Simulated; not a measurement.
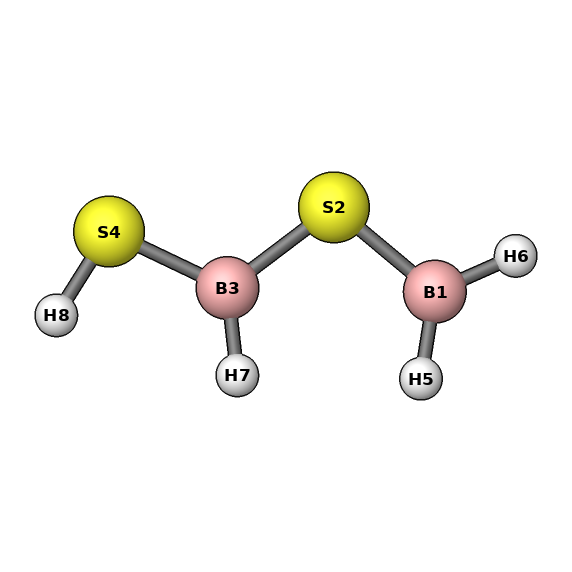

The questions are on Mulliken charges. The computed structure is the end point of a PBE-D4/def2-SVP optimisation. No frequency run is at hand to confirm it as a minimum. Method: RKS PBE-D4/def2-SVP.

List the Mulliken charges.

```tsv
atom	value (e)
B1	−0.04
S2	−0.01
B3	−0.09
S4	−0.01
H5	0.01
H6	0.01
H7	0.04
H8	0.10
```

Mulliken values depend strongly on the basis set and can even reverse the polarity of a bond.

The run behind this (8 atoms in its input) needed 19 s (wall time) on 2 threads of Intel Xeon Platinum 8124M. The host was shared, and the program was a development build.
